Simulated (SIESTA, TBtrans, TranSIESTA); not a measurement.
# Green-function transport: two V(110) faces with their outer planes 2.6 Å apart, first of a series, part 3 of 5

How does the conductance change along a series of junctions, the first being two V(110) faces with their outer planes 2.6 Å apart? The current runs along the third cell vector; the first and last atoms are layers of the leads.

SIESTA 5.4.2, TranSIESTA 5.4.2 and TBtrans 5.4.2; PBEsol, numerical atomic orbitals (DZP), PseudoDojo norm-conserving files converted to PSML; Green functions with half-infinite leads (the session's first sound run).

So far. Step 2 (Bulk run of the lead): SIESTA lists orbital radii in bohr. The longest on the lead's atoms, 7.31 bohr, is 3.87 Å, so two such orbitals overlap up to 7.74 Å; the nearest atoms of layers two apart are 10.68 Å apart. The projectors of the pseudopotentials let the Hamiltonian reach a little farther than the overlap. Step 3 (The junction at zero bias, case gap 2.6 Å): The open region is not held to a fixed charge; it ends 3.9e-5 electron under neutrality, which is small.

### 4. Transmission at zero bias, case gap 2.6 Å

This step: PBEsol, numerical atomic orbitals (DZP), PseudoDojo norm-conserving files converted to PSML; open system by non-equilibrium Green functions (TBtrans 5.4.2).

T(E) comes from the Green function of the saved Hamiltonian with both leads attached, energy by energy.

File TBT.fdf:

```
TS.Voltage 0 eV
%block TBT.k
  18 0 0 0.0
  0 20 0 0.0
  0 0 1 0.0
%endblock TBT.k
%block TBT.Contour.line
  from -1.02 eV to 1.02 eV
  delta 0.04 eV
  method mid-rule
%endblock TBT.Contour.line
TBT.T.Bulk true
TBT.DOS.Gf true
TBT.T.Eig 0
TBT.Elecs.Eta 0.0001 eV
%include DEV.fdf
```

Run with:

```bash
> OMP_NUM_THREADS=1 mpirun -n 8 tbtrans TBT.fdf > s0.tbt0.out
```

The log of the run:

```text
[set-up: chosen lines alone; mixer, timer, moment and ruler lines and repeats of a warning are left out throughout]
                           *  WELCOME TO TBtrans  *
reinit: Reading from file TBT.fdf
reinit: System Label: DEV
tbt: Number of transport k-points = 182
tbt: Electronic temperature (reference)             =  300.0000 K
tbt: No applied bias
tbt:           >> Electrodes <<
tbt: >> Left
tbt:   Chemical shift                               =    0.000000 eV
tbt:   Electronic temperature                       =  300.000000 K
tbt:   Electrode self-energy imaginary Eta          =  0.1000E-03 eV
tbt: >> Right
tbt:   Chemical shift                               =    0.000000 eV
tbt:   Electronic temperature                       =  300.000000 K
tbt:   Electrode self-energy imaginary Eta          =  0.1000E-03 eV
ts:              >> TBtrans contour <<
 Left principal cell is perfect!
 Right principal cell is perfect!
Region (4): [A]-device
  [ 5 -- 8 ]
  [ 1 -- 4 ]
  [ 5 -- 8 ]
  [ 9 -- 12 ]
  [ 5 -- 8 ]
Region (2): [TRI] device region
tbt: [memory] sum of electrode and sparse: 6.482 MB
tbt: Estimated file size of DEV.TBT.nc: 8.190 MB
[...]
Currents (ensure entire Fermi function window):
Left -> Right, V [V] / I [A]:  0.00000     V /  0.00000     A
Left -> Right, V [V] / P [W]:  0.00000     V /  0.00000     W
```

Elapsed: 2 min, on 8 MPI ranks of Intel Xeon Platinum 8259CL at 2.50GHz (Skylake/Cascade Lake), shared host; peak memory 0.39 GiB.

This step gave:

```
transmission at the Fermi level : 0.9913
open channels of the lead       : 1.745
conductance                     : 0.9844 G₀
conductance per area            : 1.21e15 S/m²
thermopower                     : 5.726 μV/K
```

One spin. The transmission by energy, zero at the Fermi level:

| energy (eV) | transmission |
| --- | --- |
| -1.000 | 0.654 |
| -0.920 | 0.743 |
| -0.800 | 0.798 |
| -0.720 | 0.830 |
| -0.600 | 0.823 |
| -0.520 | 0.829 |
| -0.400 | 0.859 |
| -0.320 | 0.932 |
| -0.240 | 1.08 |
| -0.200 | 1.08 |
| -0.120 | 1.06 |
| 0.000 | 0.991 |
| 0.120 | 0.889 |
| 0.200 | 0.838 |
| 0.320 | 0.703 |
| 0.400 | 0.613 |
| 0.480 | 0.564 |
| 0.600 | 0.529 |
| 0.720 | 0.488 |
| 0.800 | 0.450 |
| 0.880 | 0.437 |
| 1.000 | 0.430 |

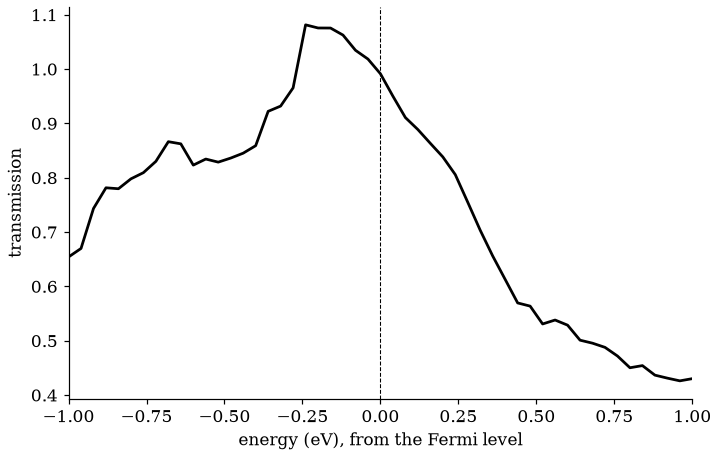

Transmission, plotted against energy.

At the mean Fermi level; k in fractions of b1, b2. Transmission by k, the first 40 of 182 rows:

| k1 | k2 | weight | t |
| --- | --- | --- | --- |
| -0.4444 | 2.08e-17 | 0.005556 | 1.842 |
| -0.3889 | 5.80e-17 | 0.005556 | 1.693 |
| -0.3333 | 2.45e-17 | 0.005556 | 1.194 |
| -0.2778 | 8.58e-18 | 0.005556 | 8.42e-7 |
| -0.2222 | 1.04e-17 | 0.005556 | 0.2259 |
| -0.1667 | 1.22e-17 | 0.005556 | 0.8413 |
| -0.1111 | 5.20e-18 | 0.005556 | 1.011 |
| -0.05556 | 2.60e-18 | 0.005556 | 0.8579 |
| 0 | 0 | 0.002778 | 0.4618 |
| 0.5 | -1.90e-17 | 0.002778 | 1.898 |
| -0.4444 | 0.05 | 0.005556 | 1.879 |
| -0.3889 | 0.05 | 0.005556 | 1.78 |
| -0.3333 | 0.05 | 0.005556 | 1.529 |
| -0.2778 | 0.05 | 0.005556 | 0.4898 |
| -0.2222 | 0.05 | 0.005556 | 3.23e-7 |
| -0.1667 | 0.05 | 0.005556 | 0.2785 |
| -0.1111 | 0.05 | 0.005556 | 0.9701 |
| -0.05556 | 0.05 | 0.005556 | 0.9863 |
| 0 | 0.05 | 0.005556 | 0.7234 |
| 0.05556 | 0.05 | 0.005556 | 0.8486 |
| 0.1111 | 0.05 | 0.005556 | 0.9867 |
| 0.1667 | 0.05 | 0.005556 | 1.066 |
| 0.2222 | 0.05 | 0.005556 | 0.8302 |
| 0.2778 | 0.05 | 0.005556 | 0.3896 |
| 0.3333 | 0.05 | 0.005556 | 1.82e-7 |
| 0.3889 | 0.05 | 0.005556 | 1.408 |
| 0.4444 | 0.05 | 0.005556 | 1.756 |
| 0.5 | 0.05 | 0.005556 | 1.879 |
| -0.4444 | 0.1 | 0.005556 | 1.887 |
| -0.3889 | 0.1 | 0.005556 | 1.835 |
| -0.3333 | 0.1 | 0.005556 | 1.593 |
| -0.2778 | 0.1 | 0.005556 | 5.39e-5 |
| -0.2222 | 0.1 | 0.005556 | 6.56e-8 |
| -0.1667 | 0.1 | 0.005556 | 1.84e-7 |
| -0.1111 | 0.1 | 0.005556 | 0.6772 |
| -0.05556 | 0.1 | 0.005556 | 0.5651 |
| 0 | 0.1 | 0.005556 | 0.9555 |
| 0.05556 | 0.1 | 0.005556 | 0.9735 |
| 0.1111 | 0.1 | 0.005556 | 1.004 |
| 0.1667 | 0.1 | 0.005556 | 1.086 |

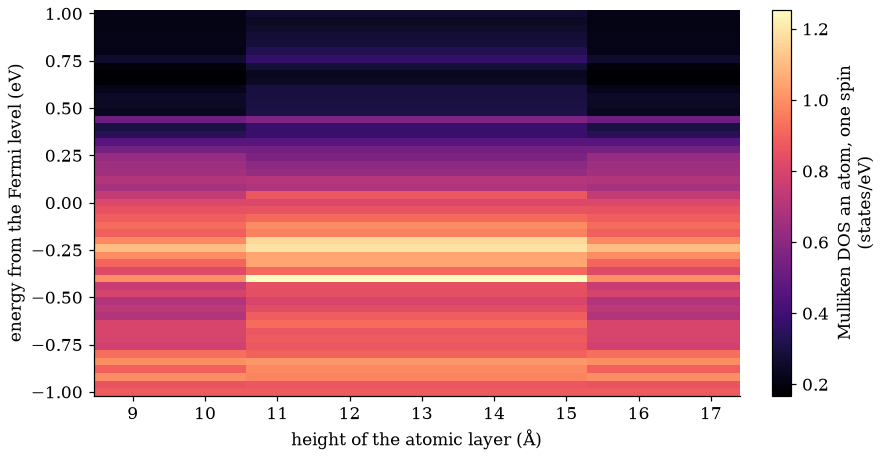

Mulliken DOS an atom, one spin over height of the atomic layer and energy from the Fermi level.

One spin. Open channels of the lead against energy, zero at the Fermi level:

| energy (eV) | open channels of the lead |
| --- | --- |
| -1.000 | 1.31 |
| -0.800 | 1.49 |
| -0.600 | 1.49 |
| -0.400 | 1.53 |
| -0.200 | 1.99 |
| 0.000 | 1.74 |
| 0.200 | 1.44 |
| 0.400 | 0.860 |
| 0.600 | 0.744 |
| 0.800 | 0.683 |
| 1.000 | 0.688 |

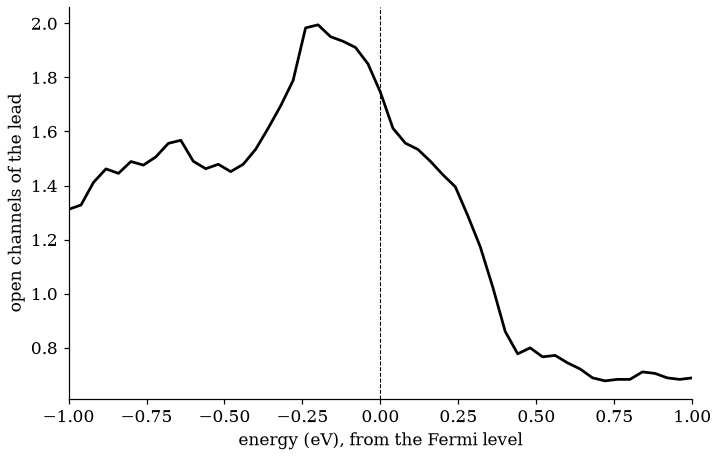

Open channels of the lead, plotted against energy.

The density of states, device has structure finer than the step of the table below, so its rows give means over 0.1 eV, whole bins alone (the curve runs from -1 to 1 eV). Peaks (eV: height): -0.84: 4.02, -0.40: 4.51, -0.24: 4.58, 0.44: 2.18.

One spin; device region. Table of density of states, device by energy, zero at the Fermi level; means over each step:

| energy (eV) | density of states, device (states/eV) |
| --- | --- |
| -0.9 | 3.81 |
| -0.8 | 3.64 |
| -0.7 | 3.34 |
| -0.6 | 3.22 |
| -0.5 | 3.14 |
| -0.4 | 3.83 |
| -0.3 | 4.00 |
| -0.2 | 4.19 |
| -0.1 | 3.66 |
| 0.0 | 3.27 |
| 0.1 | 2.81 |
| 0.2 | 2.49 |
| 0.3 | 1.97 |
| 0.4 | 1.59 |
| 0.5 | 1.24 |
| 0.6 | 0.983 |
| 0.7 | 0.921 |
| 0.8 | 1.09 |
| 0.9 | 0.960 |

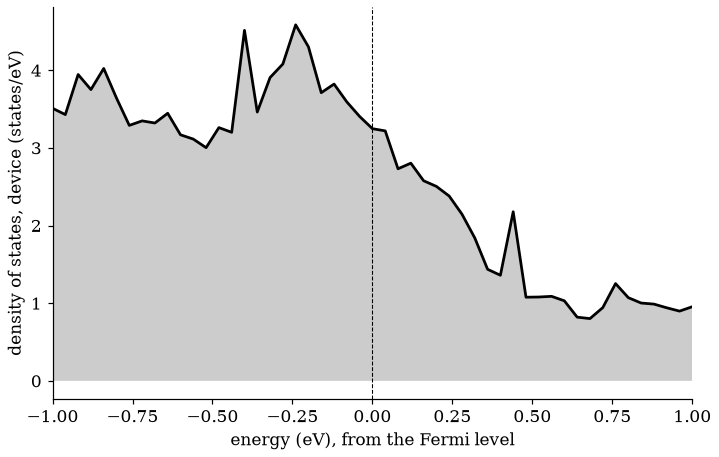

Density of states, device, plotted against energy.

The conductance is 0.984 G0. By hand: With G0 = 2e²/h = 77.48 µS, G = 0.984 × 77.48 µS = 76.3 µS, a resistance of 13.1 kΩ a cell. Mott's formula S = −(π²k²T/3e) d ln T/dE has the factor 7.33 µV/K × eV at 300 K; T(−0.05 eV) = 1.022 and T(+0.05 eV) = 0.9402 give a slope of -0.838 per eV and S ≈ 6.14 µV/K, against 5.73 from the full integral. Per area that is a resistance of 8.3e-4 Ω µm², or 0.359 fΩ m² once the contact resistance of the lead's 1.736 channels (thermal mean) is taken off.

### 5. The junction at zero bias, case gap 3.1 Å

This step: PBEsol, numerical atomic orbitals (DZP), PseudoDojo norm-conserving files converted to PSML; open system by non-equilibrium Green functions (TranSIESTA 5.4.2).

Changed here: gap 3.1 Å.

File DEV.fdf:

```
SystemLabel DEV
NumberOfAtoms 12
NumberOfSpecies 1
%block ChemicalSpeciesLabel
  1 23 V
%endblock ChemicalSpeciesLabel
LatticeConstant 1.0 Ang
%block LatticeVectors
  2.990000 0.000000 0.000000
  1.495000 2.114249 0.000000
  0.000000 0.000000 26.356742
%endblock LatticeVectors
AtomicCoordinatesFormat Ang
%block AtomicCoordinatesAndAtomicSpecies
  0.000000 0.000000 1.057125 1
  1.495000 0.000000 3.171374 1
  0.000000 0.000000 5.285623 1
  1.495000 0.000000 7.399872 1
  0.000000 0.000000 9.514122 1
  1.495000 0.000000 11.628371 1
  0.000000 0.000000 14.728371 1
  1.495000 0.000000 16.842620 1
  0.000000 0.000000 18.956870 1
  1.495000 0.000000 21.071119 1
  0.000000 0.000000 23.185368 1
  1.495000 0.000000 25.299617 1
%endblock AtomicCoordinatesAndAtomicSpecies
XC.Functional GGA
XC.Authors PBEsol
PAO.BasisSize DZP
PAO.EnergyShift 0.01 Ry
PAO.SplitNorm 0.15
Mesh.Cutoff 300 Ry
ElectronicTemperature 300 K
Spin non-polarized
MaxSCFIterations 200
SCF.MustConverge true
SCF.DM.Tolerance 0.002
SCF.H.Tolerance 0.03 eV
TS.SCF.DM.Tolerance 0.0001
TS.SCF.H.Tolerance 2.205e-04 Ry
SCF.Mixer.Method Pulay
SCF.Mixer.Weight 0.05
SCF.Mixer.History 10
WriteMullikenPop 1
%block kgrid.MonkhorstPack
  10 0 0 0.0
  0 10 0 0.0
  0 0 2 0.0
%endblock kgrid.MonkhorstPack
%block TS.Elecs
  Left
  Right
%endblock TS.Elecs
%block TS.Elec.Left
  HS ELEC.TSHS
  DM-init bulk
  chemical-potential Left
  semi-inf-direction -A3
  electrode-position 1
  bulk true
  Eta 0.0001 eV
  Out-of-core true
  tbt.Out-of-core false
%endblock TS.Elec.Left
%block TS.Elec.Right
  HS ELEC.TSHS
  DM-init bulk
  chemical-potential Right
  semi-inf-direction +A3
  electrode-position end -1
  bulk true
  Eta 0.0001 eV
  Out-of-core true
  tbt.Out-of-core false
%endblock TS.Elec.Right
%block TS.ChemPots
  Left
  Right
%endblock TS.ChemPots
%block TS.ChemPot.Left
  mu V/2
  contour.eq
    begin
      C-Left
      T-Left
    end
%endblock TS.ChemPot.Left
%block TS.Contour.C-Left
  part circle
  from -90.0 eV + V/2 to -10 kT + V/2
  points 40
  method g-legendre
%endblock TS.Contour.C-Left
%block TS.Contour.T-Left
  part tail
  from prev to inf
  points 10
  method g-fermi
%endblock TS.Contour.T-Left
%block TS.ChemPot.Right
  mu -V/2
  contour.eq
    begin
      C-Right
      T-Right
    end
%endblock TS.ChemPot.Right
%block TS.Contour.C-Right
  part circle
  from -90.0 eV - V/2 to -10 kT - V/2
  points 40
  method g-legendre
%endblock TS.Contour.C-Right
%block TS.Contour.T-Right
  part tail
  from prev to inf
  points 10
  method g-fermi
%endblock TS.Contour.T-Right
TS.Elecs.Neglect.Principal true
TS.Contours.Eq.Pole 2.5 eV
%block TS.Contours.nEq
  neq
%endblock TS.Contours.nEq
%block TS.Contour.nEq.neq
  part line
  from -|V|/2 - 5 kT to |V|/2 + 5 kT
  delta 0.02 eV
  method mid-rule
%endblock TS.Contour.nEq.neq
Diag.ParallelOverK true
SaveElectrostaticPotential true
DM.UseSaveDM true
SolutionMethod transiesta
TS.Voltage 0 eV
TS.SCF.dQ.Converge false
TS.Contours.nEq.Eta 0.005 eV
```

Run with:

```bash
> OMP_NUM_THREADS=1 mpirun -n 8 siesta DEV.fdf > s1.scf0.out
```

The log of the run:

```text
[...]
initatomlists: Number of atoms, orbitals, and projectors:     12   228   216
siesta: k-grid: Number of k-points = 116
ts: Voltage                                         =    0.0000 Volts
Attempting to read DM, EDM from TSDE file... Failed...
Attempting to read DM from file... Failed...
InitMesh: MESH = 30 x 24 x 288 = 207360
[...]
iscf     Eharris(eV)        E_KS(eV)     FreeEng(eV)     dDmax    Ef(eV) dHmax(eV)
[...]
ts-scf:   23   -30778.565169   -30778.550032   -30778.550032  0.000150 -7.520603  0.005250
[...]
ts-scf:   25   -30778.546754   -30778.548002   -30778.548002  0.000052 -7.520603  0.003333
ts-q:    51.319    51.328     0.677    51.328     0.677  0.591E-04
ts-scf:   26   -30778.542129   -30778.545100   -30778.545100  0.000066 -7.520603  0.000696
[...]
SCF Convergence by DM+H criterion
max |DM_out - DM_in|         :     0.0000661016
max |H_out - H_in|      (eV) :     0.0006964486
     Q(TS) - Q(dev)          :     0.0000590810
SCF cycle converged after 26 iterations
Total charge                  [Q]  :    156.00006
Excess charge                [dQ]  :  5.90810E-05
siesta:         Total =  -24063.166433
siesta:         Fermi =      -7.520603
Job completed
```

Elapsed: 4.3 min, on 8 MPI ranks; peak memory 1.6 GiB.

The potential energy less E_F, planar mean oscillates, so the rows of the table below give means over windows of 2.1 Å about each position, cut where the curve ends. Its maxima inside the range that stand out by 2 % of the span (Å: eV): 2.1: -1.21, 4.2: -1.22, 6.3: -1.23, 8.4: -1.22, 10.5: -1.28, 13.2: 3.06, 15.8: -1.28, 17.9: -1.22, 20.0: -1.23, 22.1: -1.22, 24.3: -1.21. Its minima: 1.1: -29.6, 3.2: -29.7, 5.3: -29.7, 7.4: -29.8, 9.5: -29.8, 11.6: -30.0, 14.7: -30.0, 16.8: -29.8, 18.9: -29.8, 21.0: -29.7, 23.2: -29.7, 25.3: -29.6.

Electrostatic, planar mean. The potential energy less E_F, planar mean by z; means over each step:

| z (Å) | potential energy less E_F, planar mean (eV) |
| --- | --- |
| 1.05 | -12.6 |
| 3.15 | -12.6 |
| 5.25 | -12.6 |
| 7.35 | -12.6 |
| 9.45 | -12.6 |
| 11.55 | -12.7 |
| 13.65 | -4.85 |
| 15.75 | -12.5 |
| 17.85 | -12.4 |
| 19.95 | -12.4 |
| 22.05 | -12.4 |
| 24.15 | -12.4 |
| 26.25 | -15.1 |

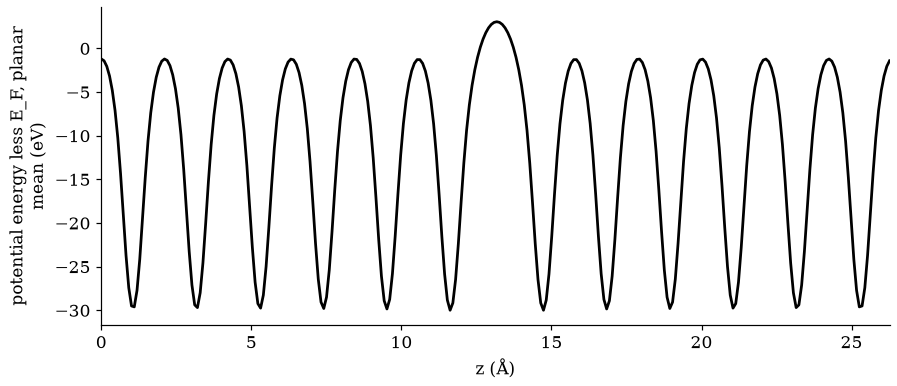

Potential energy less E_F, planar mean, plotted against z.

The open region is not held to a fixed charge; it ends 5.9e-5 electron over neutrality, which is small.

### 6. Transmission at zero bias, case gap 3.1 Å

This step: PBEsol, numerical atomic orbitals (DZP), PseudoDojo norm-conserving files converted to PSML; open system by non-equilibrium Green functions (TBtrans 5.4.2).

TBT.fdf is that of step 4.

Run with:

```bash
> OMP_NUM_THREADS=1 mpirun -n 8 tbtrans TBT.fdf > s1.tbt0.out
```

The log of the run:

```text
[set-up: chosen lines alone; mixer, timer, moment and ruler lines and repeats of a warning are left out throughout]
                           *  WELCOME TO TBtrans  *
reinit: Reading from file TBT.fdf
reinit: System Label: DEV
tbt: Number of transport k-points = 182
tbt: Electronic temperature (reference)             =  300.0000 K
tbt: No applied bias
tbt:           >> Electrodes <<
tbt: >> Left
tbt:   Chemical shift                               =    0.000000 eV
tbt:   Electronic temperature                       =  300.000000 K
[...]
tbt:   Chemical shift                               =    0.000000 eV
tbt:   Electronic temperature                       =  300.000000 K
tbt:   Electrode self-energy imaginary Eta          =  0.1000E-03 eV
ts:              >> TBtrans contour <<
 Left principal cell is perfect!
 Right principal cell is perfect!
Region (4): [A]-device
  [ 5 -- 8 ]
  [ 1 -- 4 ]
  [ 5 -- 7 ]
  [ 9 -- 12 ]
  [ 6 -- 8 ]
Region (3): [TRI] device region
tbt: [memory] sum of electrode and sparse: 6.359 MB
tbt: Estimated file size of DEV.TBT.nc: 8.190 MB
[...]
Currents (ensure entire Fermi function window):
Left -> Right, V [V] / I [A]:  0.00000     V /  0.00000     A
Left -> Right, V [V] / P [W]:  0.00000     V /  0.00000     W
```

Wall time 2 min (8 MPI ranks); peak memory 0.39 GiB.

One spin. Transmission against energy, zero at the Fermi level:

| energy (eV) | transmission |
| --- | --- |
| -1.000 | 0.401 |
| -0.880 | 0.442 |
| -0.760 | 0.416 |
| -0.640 | 0.462 |
| -0.520 | 0.434 |
| -0.400 | 0.489 |
| -0.280 | 0.560 |
| -0.160 | 0.622 |
| -0.080 | 0.659 |
| -0.040 | 0.636 |
| 0.000 | 0.619 |
| 0.040 | 0.602 |
| 0.160 | 0.559 |
| 0.280 | 0.493 |
| 0.400 | 0.398 |
| 0.520 | 0.329 |
| 0.640 | 0.286 |
| 0.760 | 0.267 |
| 0.880 | 0.245 |
| 1.000 | 0.223 |

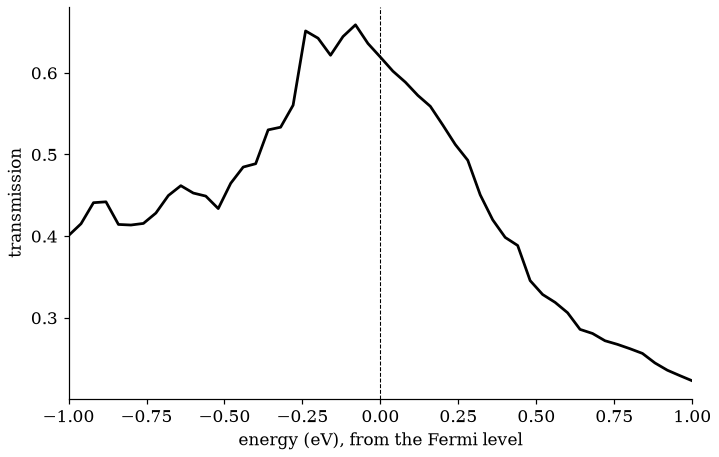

Transmission against energy.

The conductance is 0.619 G0, 0.63 times that of the case gap 2.6 Å. Per area that is a resistance of 0.00132 Ω µm², or 0.848 fΩ m² once the contact resistance of the lead's 1.736 channels (thermal mean) is taken off.

### 7. Self-consistent junction, 0 V, case gap 3.6 Å

This step: PBEsol, numerical atomic orbitals (DZP), PseudoDojo norm-conserving files converted to PSML; open system by non-equilibrium Green functions (TranSIESTA 5.4.2).

Changed here: gap 3.6 Å.

DEV.fdf: that of step 5 with these lines changed.

```diff
@@ -10,3 +10,3 @@
   1.495000 2.114249 0.000000
-  0.000000 0.000000 26.356742
+  0.000000 0.000000 26.856742
 %endblock LatticeVectors
@@ -20,8 +20,8 @@
   1.495000 0.000000 11.628371 1
-  0.000000 0.000000 14.728371 1
-  1.495000 0.000000 16.842620 1
-  0.000000 0.000000 18.956870 1
-  1.495000 0.000000 21.071119 1
-  0.000000 0.000000 23.185368 1
-  1.495000 0.000000 25.299617 1
+  0.000000 0.000000 15.228371 1
+  1.495000 0.000000 17.342620 1
+  0.000000 0.000000 19.456870 1
+  1.495000 0.000000 21.571119 1
+  0.000000 0.000000 23.685368 1
+  1.495000 0.000000 25.799617 1
 %endblock AtomicCoordinatesAndAtomicSpecies
```

Run with:

```bash
> OMP_NUM_THREADS=1 mpirun -n 8 siesta DEV.fdf > s2.scf0.out
```

The log of the run:

```text
[...]
initatomlists: Number of atoms, orbitals, and projectors:     12   228   216
siesta: k-grid: Number of k-points = 116
ts: Voltage                                         =    0.0000 Volts
Attempting to read DM, EDM from TSDE file... Failed...
Attempting to read DM from file... Failed...
InitMesh: MESH = 30 x 24 x 288 = 207360
[...]
iscf     Eharris(eV)        E_KS(eV)     FreeEng(eV)     dDmax    Ef(eV) dHmax(eV)
[...]
ts-scf:   32   -30777.941585   -30777.941650   -30777.941650  0.000017 -7.523994  0.005273
[...]
ts-scf:   34   -30777.938820   -30777.939625   -30777.939625  0.000021 -7.523994  0.003892
ts-q:    51.321    51.328     0.676    51.328     0.676 -0.286E-04
ts-scf:   35   -30777.931623   -30777.935680   -30777.935680  0.000054 -7.523994  0.000511
[...]
SCF Convergence by DM+H criterion
max |DM_out - DM_in|         :     0.0000535853
max |H_out - H_in|      (eV) :     0.0005113144
     Q(TS) - Q(dev)          :    -0.0000286173
SCF cycle converged after 35 iterations
Total charge                  [Q]  :    155.99997
Excess charge                [dQ]  : -2.86173E-05
siesta:         Total =  -24062.557014
siesta:         Fermi =      -7.523994
Job completed
```

Wall time 4.7 min (8 MPI ranks); peak memory 1.6 GiB.

The potential energy less E_F, planar mean oscillates, so the rows of the table below give means over windows of 2.14 Å about each position, cut where the curve ends. Its maxima inside the range that stand out by 2 % of the span (Å: eV): 2.1: -1.23, 4.2: -1.23, 6.3: -1.21, 8.5: -1.21, 10.5: -1.27, 13.4: 3.85, 16.3: -1.27, 18.4: -1.21, 20.5: -1.21, 22.7: -1.23, 24.7: -1.23. Its minima: 1.0: -29.7, 3.2: -29.8, 5.3: -29.7, 7.4: -29.7, 9.5: -29.8, 11.7: -30.0, 15.2: -30.0, 17.3: -29.8, 19.5: -29.7, 21.5: -29.7, 23.7: -29.8, 25.8: -29.7.

Electrostatic, planar mean. Table of potential energy less E_F, planar mean by z; means over each step:

| z (Å) | potential energy less E_F, planar mean (eV) |
| --- | --- |
| 1.07 | -12.4 |
| 3.21 | -12.4 |
| 5.35 | -12.4 |
| 7.49 | -12.4 |
| 9.63 | -12.4 |
| 11.77 | -12.4 |
| 13.91 | -1.28 |
| 16.05 | -12.8 |
| 18.19 | -12.7 |
| 20.33 | -12.7 |
| 22.47 | -12.7 |
| 24.61 | -12.7 |
| 26.75 | -15.3 |

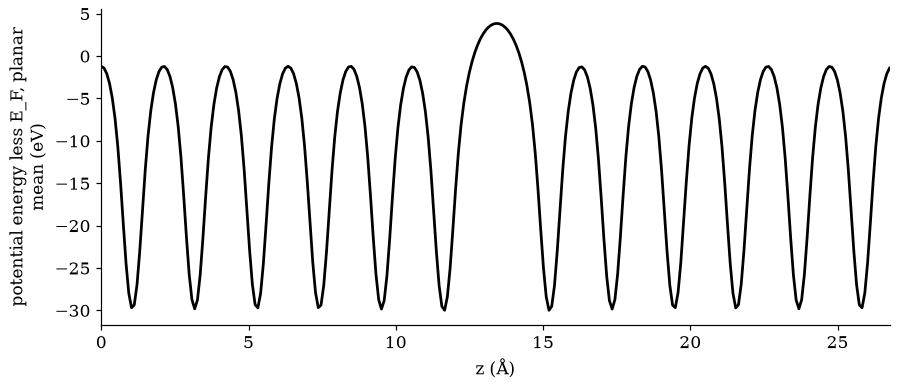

Potential energy less E_F, planar mean, plotted against z.

The open region is not held to a fixed charge; it ends 2.9e-5 electron under neutrality, which is small.

[end of part 3 of 5]

[Logs are printed without paths, hosts, clocks, repeated set-up lines and the standing remarks that a program may print on its own settings, such as how far it seeks lower states.]

[Hosts, paths, dates, database ids (printed as entryN), source tags and the programs' standing remarks are cut or masked in the printed files.]

[The hand estimate by Mott's formula is printed only where it lies within 25 % of the full integral.]
